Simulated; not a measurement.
# NaCuH3: one candidate of a structure search, part 3 of 3

Aim: relax a trial structure of NaCuH3 and see where it ends.

DFT PBE, scalar-relativistic, plane waves, PAW. The steps go on from the part before.

## 6. A further run, with the input changed

File input.yaml:

```yaml
crystal:
  lattice:
    - [2.8758969014, 0.0, 0.0]
    - [0.0, 2.8758969014, 0.0]
    - [0.0, 0.0, 5.3142466567]
  atoms:
    - { symbol: Na, position: [0.5, 0.5, 0.0] }
    - { symbol: Cu, position: [0.0, 0.0, 0.5] }
    - { symbol: H, position: [0.0, 0.0, 0.2039559829] }
    - { symbol: H, position: [0.0, 0.0, 0.7960440171] }
    - { symbol: H, position: [0.5, 0.5, 0.5] }
basis:
  ecutwfc: 420
kpoints:
  mp_grid: { grid: [14, 14, 8] }
hamiltonian:
  xc: pbe
scf:
  occupations: { method: gaussian, width: 0.1 }
  max_iter: 2
output:
  forces: true
  eigenvalues: true
  stress: true
```

Started as:

```sh
> dft run input.yaml --threads 1 --pin off --max-ram 2048MiB --backend cpu --events-out ev --progress --plain --runs-dir out
```

Log:

```text
Warning: RAYON_NUM_THREADS=1 ignored (pool sized by the plan → 1); use --threads N
Engine: dft, x86_64-unknown-linux-gnu
Pseudopotentials: kind: paw
Pseudopotential: Na, paw, valence charge 9, recommended cutoff 420 eV (normal), Na.paw
Pseudopotential: Cu, paw, valence charge 19, recommended cutoff 420 eV (normal), Cu.paw
Pseudopotential: H, paw, valence charge 1, recommended cutoff 420 eV (normal), H.paw
Functional definition: PBE
  parameter kappa = 0.804
  parameter beta = 0.06672455060314922
  exchange = pbe_x(kappa = kappa, mu = beta*pi^2/3)
  correlation = pbe_c(beta = beta)
Crystal: 5 atoms, lattice volume = 43.953 Å³
Basis set: ecut = 420 eV, 845 PW (Γ), exchange–correlation on 40×40×72 points (8 copies of the dense FFT grid, shifted against one another)
Bands: 21, of which v1, the nominal top of the filled ones, is band 16 counted from 1 (15 counted from 0)
Symmetry: 16 space group operations
Space group: P4/mmm (ITA 123), of the structure as read, at distance tolerance 3.5e-5 Å
k-points: 180 of 1568
Non-local potential: Na, projectors of the file, l = 0: 3, l = 1: 2, l = 2: 1
Non-local potential: Cu, projectors of the file, l = 0: 3, l = 1: 2, l = 2: 3, l = 3: 1
Non-local potential: H, projectors of the file, l = 0: 2, l = 1: 1
PAW form: soft (Blöchl's): semilocal exchange-correlation on the pseudo side does not see the compensation charge
PAW one-centre angular grid: Na, 110 points (default); XC on 64 Gauss nodes
PAW one-centre angular grid: Cu, 590 points (default); XC on 64 Gauss nodes
PAW one-centre angular grid: H, 110 points (default); XC on 64 Gauss nodes
Initial density: superposition of atomic densities (neutral atoms: chi_scale 0, normalization atom), corrected by the library's trained network
Initial wavefunctions: pseudopotential atomic-orbital guess
Functional: x = pbe(κ = 0.804, μ = 0.2195149727645171), c = pbe(β = 0.06672455060314922)
SCF iter   1: F=—  HF=-8158.540127 eV  |F-HF|=—  |Δ(HF+E_count)|=         —  Δρ=8.49e-3  dr2=1.81e-2  ethr=1.77e-3  ⟨swp⟩=4.0  Hψ=35470  notcnv=0
preconditioner: auto → Kerker (q_TF=auto, 2.574 Å⁻¹)  [metal: Δε(μ)=0.020 eV  Ē_g=16.275 eV  σ=0.100 eV  W_gap=0.11  n_scr=16 (ndim 8)  ℏωp=25.7 eV  f_vac=0.000  D(μ)=1.06/eV (n_scr^D=2)]
SCF iter   2: F=—  HF=-8158.537470 eV  |F-HF|=—  |Δ(HF+E_count)|=   2.66e-3  Δρ=2.36e-3  dr2=1.82e-3  ethr=5.85e-5  ⟨swp⟩=3.0  Hψ=20727  notcnv=0
Error: did not converge after 2 iterations: dr2 = 1.82e-3 (threshold 1.00e-7), under the density mixer `msr1`, which `scf.mixing.algorithm: auto` chose by the deck's other keys (type `scf.mixing.algorithm: msr1` to keep it); raise `scf.max_iter`, which need not help a stalled SCF, or adjust the mixing (`scf.mixing`) or, under a smearing, its width (`scf.occupations.width`, in either direction: another width is another result); this SCF holds its density and magnetisation to the symmetry operations that it keeps, and cannot end on a state that breaks one of them: if the state sought breaks one, re-run with `crystal.symmetry.detect: false`, without `crystal.symmetry.time_reversal: true`, on a non-collinear deck whose state breaks time reversal, with `crystal.symmetry.time_reversal: false` beside it (there exact exchange or a DFT+U term alone can polarise the run; a magnetic state wants starting moments), where the deck allows it (that run may end on another state, and need not converge either); this run sums exchange and correlation on more points than the dense box has (`basis.xc_grid`), where a deck that converges on the dense box may not converge: try another level (where the key is left out runs that use forces, runs that use the stress, dielectric runs by a finite field, finite-displacement phonons, runs of phonons.displacement_patterns under a GGA or a meta-GGA, phonons by method: dfpt, dielectric runs by the response, runs on support functions, runs on PAW files under a meta-GGA or a hybrid on one, runs at kind: all_electron or under a hybrid on a GGA, runs under a text's formulas of a gradient, and runs on PAW files that evaluate rPW86 or Becke's exchange or LYP's correlation can take a finer level, which can go by the root key accuracy; a number is taken as typed), or, where it is served, `1`, the dense box, on which forces and the stress change with where the atoms sit on the grid; a lower level also moves a field's Born charges, by the response (dielectric, § Limitations, in the input reference) or by a finite field; under a meta-GGA, try another mixer (`scf.mixing.algorithm: anderson` or `broyden`); mind that the stability of the state on which such a run converges can go unchecked at the default of `scf.lower_state_search`; see `basis.xc_grid`, Limitations — the other mixer that `auto` picks from is left to try (`scf.mixing.algorithm: broyden`); it can need more iterations, either can converge an SCF that the other leaves open, and the two can end on different states; the input reference at `scf.mixing.algorithm` says more, and from which start to try it
```

Run time: 2.6 s. Hardware: 1 thread of Intel Xeon 6975P-C (Granite Rapids), shared host; peak memory 0.51 GiB.

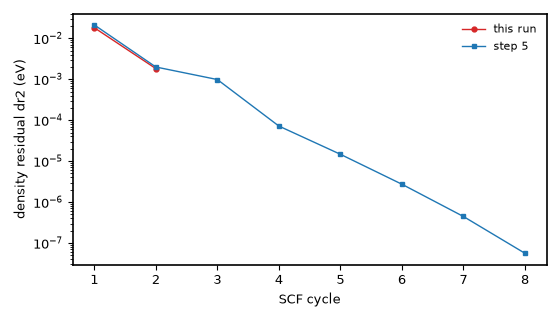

Residual by cycle in both runs.

## 7. Reading the log

After 2 cycles the loop was ended unconverged. The density residual dr2 fell from 0.0181 to 0.00182 eV (threshold 1.0e-7) and was still falling. Its numbers are not properties of the system.

Look at the input: scf.max_iter is 2. The limit on iterations ended the loop before it was done.

What to do: delete scf.max_iter (the default then holds).

## 8. Outcome

The summary covers parts 1 to 3. Changes of volume or cell count from the first structure of part 1.

| quantity | value |
| --- | --- |
| symmetry at the end (tolerance 0.05 Å) | space group P4/mmm (No. 123) |
| conventional cell | a = 2.876 Å, b = 2.876 Å, c = 5.314 Å, α = 90.00°, β = 90.00°, γ = 90.00° |
| volume | 8.79 Å³/atom |
| energy over the elements (uncorrected; H, N, O, F and Cl as molecules) | +0.13 eV/atom |
| gap on the mesh | none (metal) |

The space group P4/mmm (No. 123) is kept, and the volume per atom shrinks by 35.5 % from the first guess. The formation energy is positive, so the separate elements lie lower. No finished test with a distortion of lower symmetry is shown, so the end may be a saddle point.
